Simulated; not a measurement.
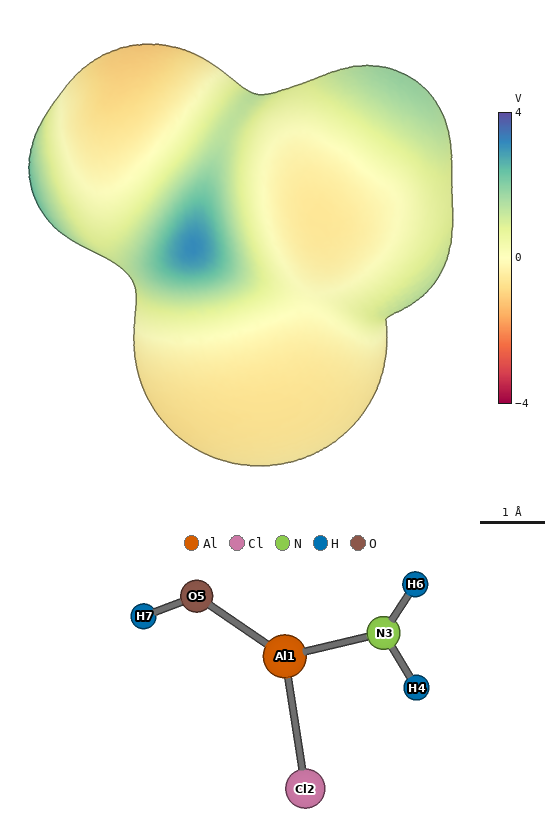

Figure. AlClH3NO. The electrostatic potential painted on the density surface at 0.002 e/bohr³, seen at a tilt; the colour scale runs from red (negative) to blue (positive). The bare structure is drawn below in the same view.

Not at a stationary point (largest force 0.9 eV/Å).

Computed with RKS revPBE/def2-SVPD.

The calculation's input:

```
crystal:
  periodic: [false, false, false]
  atoms:
    - { symbol: Al, position_ang: [0.1746, 0.3889, -0.0294] }
    - { symbol: Cl, position_ang: [0.1086, -1.8618, -1.3337] }
    - { symbol: "N", position_ang: [-1.3085, -0.2257, 0.6621] }
    - { symbol: H, position_ang: [-0.9451, -1.3019, -0.0402] }
    - { symbol: O, position_ang: [1.3892, 1.437, -0.3271] }
    - { symbol: H, position_ang: [-1.5748, -0.3856, 1.6214] }
    - { symbol: H, position_ang: [2.1562, 1.9492, -0.5532] }
basis:
  gaussian: { orbitals: def2-SVPD }
hamiltonian:
  xc: revpbe
relax:
  f_tol: 0.15
  max_steps: 25
  restrain:
    - { distance: [3, 1], at: 2.63, k: 30.0 }
    - { distance: [0, 1], at: 2.23, k: 30.0 }
    - { distance: [3, 2], at: 1.02, k: 30.0 }
output:
  orbitals: {}
```

Launched as:

```sh
dft run input.yaml --threads 2 --pin off --max-ram 3072MiB --backend cpu --events-out ev --progress --plain --runs-dir out
```

The fields are those of the run's last geometry, not of the input's.

### Which sites attract a positive test charge, and which a negative one?

A positive charge is drawn to the negative regions and a negative charge to the positive ones. The most negative region (about −1.1 V, or −25 kcal/mol for a unit charge) lies over O5, the most positive (about +3.0 V, or +69 kcal/mol for a unit charge) over Al1. O5 is a likely acceptor of a hydrogen bond.

The revPBE/def2-SVPD relaxation behind this (7 atoms in its input) took 18 s of wall time on 2 threads of Intel Xeon Platinum 8488C (Sapphire Rapids), with a peak memory of 0.16 GiB. The host was shared, and the program was a development build.
